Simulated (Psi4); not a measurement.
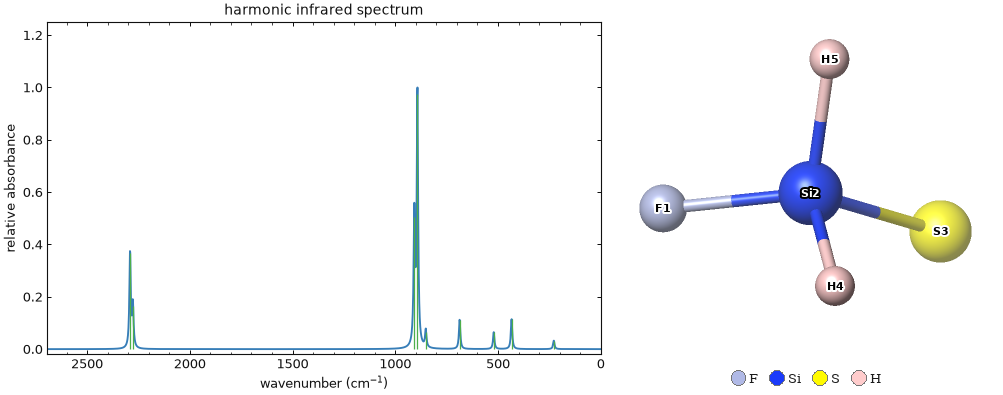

Infrared spectrum of SiH₂SF, SMILES F[SiH2][S], doublet. Unscaled harmonic wavenumbers and double-harmonic intensities, PBE0/6-31+G(d) (dispersion D4) in Psi4, at a geometry relaxed at this level, isolated molecule. Lorentzian lines of 8 cm⁻¹ full width. Close modes add up in the curve.

### Which lines are the most intense?

892.3 cm⁻¹ (284.0 km/mol), 907.5 cm⁻¹ (147.6 km/mol) and 2290.8 cm⁻¹ (107.5 km/mol).

### List the modes.

```
  cm⁻¹  km/mol
 228.5     9.6
 434.2    33.7
 520.9    18.9
 686.9    33.0
 851.7    19.6
 892.3   284.0
 907.5   147.6
2277.1    47.6
2290.8   107.5
```

Known limits of this run: double-zeta basis.

Run time: the Psi4 run behind this (5 atoms in its input) took 3 min (wall time) on one thread of AMD EPYC 7R43 (Zen 3). The host was shared, so the time is rough.
